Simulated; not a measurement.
# Electron bands of GeS₂

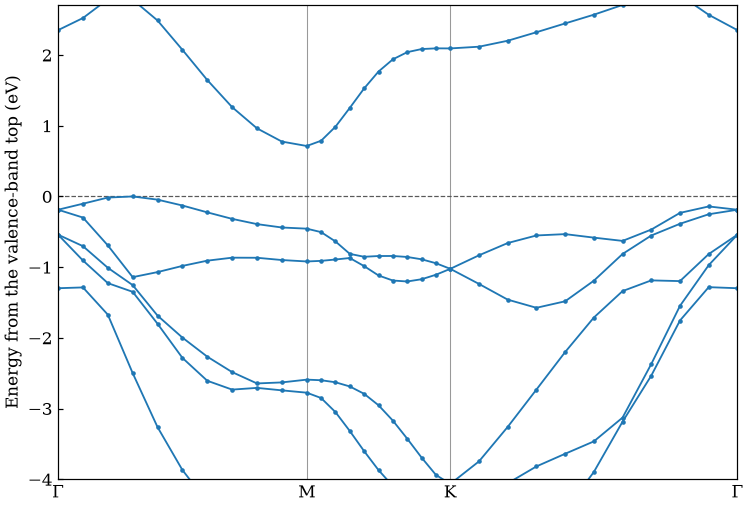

A single layer of GeS₂ with a hexagonal cell, 2.8 Å from its lowest to its highest nuclei, a = 3.414 Å in the plane. The bands below were calculated with the PBE functional (a plane-wave cutoff of 420 eV and 6 × 6 × 1 k-points). Dots are the computed points. Zero is the top of the valence band.

Along this path the valence-band top lies between Γ and M (about 30 % of the way from Γ) and the conduction-band bottom at M. The gap between them is 0.71 eV and indirect; the smallest vertical gap is 1.17 eV, at M. Gaps from PBE tend to fall short of measured ones, often by a third or more. The run leaves out spin–orbit coupling, which splits some of these bands by up to a few tenths of an eV.

Measured cost: 1.5 s on 4 threads of AMD EPYC 7R43 (Zen 3), shared host (SCF and bands, PBE, GeS2, 3 atoms, k-mesh 6×6×1, cutoff 420 eV).
